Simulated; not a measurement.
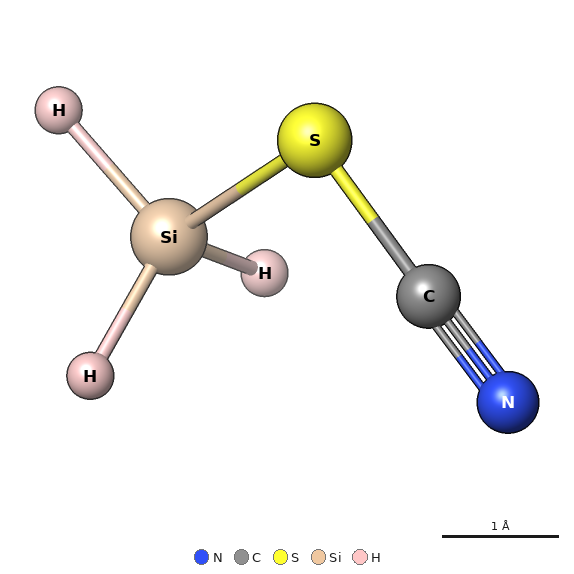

Atoms fade into the background with distance from the viewer. The geometry was computed by an optimisation with PBE0-D4/def2-TZVP. Masses are those of the most abundant isotopes; constants are for the rigid equilibrium geometry.

Question: What kind of rotor is it, and what are its rotational constants in GHz?

Answer: An asymmetric top (Cs): A = 9.18, B = 2.97, C = 2.31 GHz. Ray's parameter κ is −0.81, nearer the prolate limit.

The PBE0-D4/def2-TZVP relaxation behind this (7 atoms in its input) took 17 s of wall time on 2 threads of Intel Xeon Platinum 8488C. The host was shared, so the time is rough. The program was a development build.
